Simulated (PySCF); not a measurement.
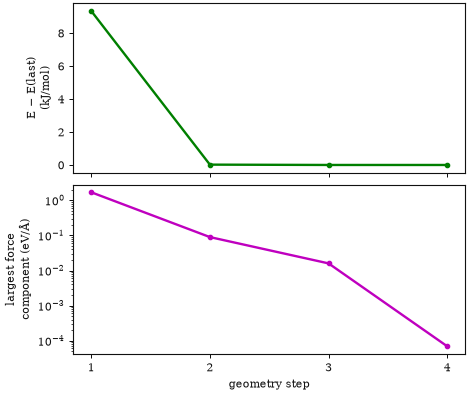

History of a geometry optimisation. The start has point group D∞h, which is kept. A held symmetry can leave a saddle point.

CoF₂ molecule (charge +1), multiplicity 5; PySCF, UKS-based PBE0, Co def2-TZVP, F def2-TZVP; non-relativistic Hamiltonian; density fitting.

Question: How did the optimisation end?

Answer: The optimisation met its thresholds at geometry 4, counting the start as the first. The energy fell by about 9.3 kJ/mol from the first step to the last. The largest force component goes from about 1.7 eV/Å at the start to 7 × 10⁻⁵ eV/Å at the end.

Run time: the PySCF run behind this (3 atoms in its input) took 17 s of wall time on 8 threads (processor not recorded).
